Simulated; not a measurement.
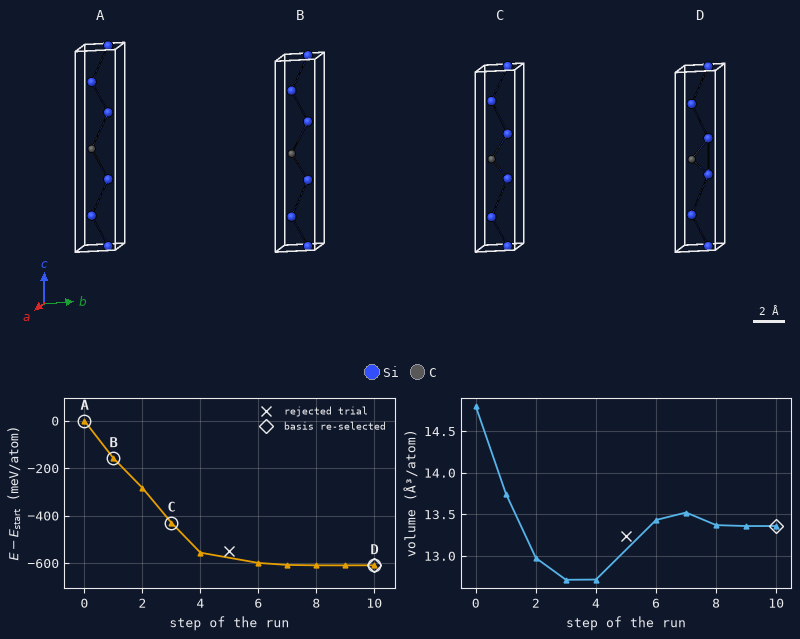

Frames of a relaxation of solid Si$_{5}$C (a generated structure, set up in P-6m2) (coarse preliminary run), marked on the history of the run. Style: ball-and-stick. Shown: the cell of the calculation, slightly off an axis.

The calculation used an electronic-structure code, DFT PBE, scalar-relativistic, plane waves, PAW.

The input:
```yaml
crystal:
  lattice:
    - [2.76085735, 0.0, 0.0]
    - [-1.38042867, 2.3909726, 0.0]
    - [0.0, 0.0, 13.45136631]
  atoms:
    - { symbol: Si, position: [0.33333333, 0.66666667, 0.66666667] }
    - { symbol: Si, position: [0.33333333, 0.66666667, 0.0] }
    - { symbol: Si, position: [0.33333333, 0.66666667, 0.33333333] }
    - { symbol: Si, position: [0.66666667, 0.33333333, 0.83333333] }
    - { symbol: Si, position: [0.66666667, 0.33333333, 0.16666667] }
    - { symbol: C, position: [0.66666667, 0.33333333, 0.5] }
basis:
  ecutwfc: 420
kpoints:
  mp_grid: { grid: [6, 6, 2] }
hamiltonian:
  xc: pbe
scf:
  occupations: { method: gaussian, width: 0.1 }
  lower_state_search: "off"
output:
  forces: true
  stress: true
  eigenvalues: true
relax:
  adjacent_minimum: "off"
  f_tol: 0.04
  max_steps: 70
  cell: { stress_tol: 0.4 }
```

Launched with:
```bash
dft run input.yaml --threads 1 --pin off --max-ram 2560MiB --backend cpu --events-out ev --progress --plain --runs-dir out
```

Describe the path.

The largest moves relative to the cell, 0.80 Å, are those of Si1 and Si3. Si1 goes along −c. C stays in place. Cell: a = b 2.761 → 2.772 Å (+0.4 %), c 13.451 → 12.046 Å (−10.4 %). Volume −9.7 %. Near-neighbour distances that change, for instance: Si1–Si3 4.484 → 2.423 Å, Si1–C6 2.751 → 2.007 Å, Si1–Si4 2.751 → 2.974 Å, Si2–Si4 2.751 → 2.806 Å. The space group stays P-6m2 (No. 187). The energy falls by 609 meV per atom in 8 accepted moves (10 points after the start). The largest force component goes from 1.4 to 0.017 eV/Å. The pressure goes from −8.80 to −0.09 GPa. The line search rejected the trial step at point 5 of the run, counted from 0. At 1 point the geometry stayed and the basis and grid were re-selected for the new cell (energy shift of 0.3 meV per atom at most each time). The run took 59 s on 1 thread of Intel(R) Xeon(R) Processor @ 2.50GHz (Skylake/Cascade Lake), with other jobs on the host, peak memory 0.35 GiB. Energy changes below include the shifts from bases selected anew. From step 0 to 1: Si atoms move most (0.18 Å), volume −7.1 %, energy −158 meV per atom. From step 1 to 3: Si atoms move most (0.35 Å), volume −7.5 %, energy −272 meV per atom. From step 3 to 10: Si atoms move most (0.28 Å), volume +5.1 %, energy −179 meV per atom.

Limits of the set-up: the k-point mesh may be coarse for a cell with partly filled bands.
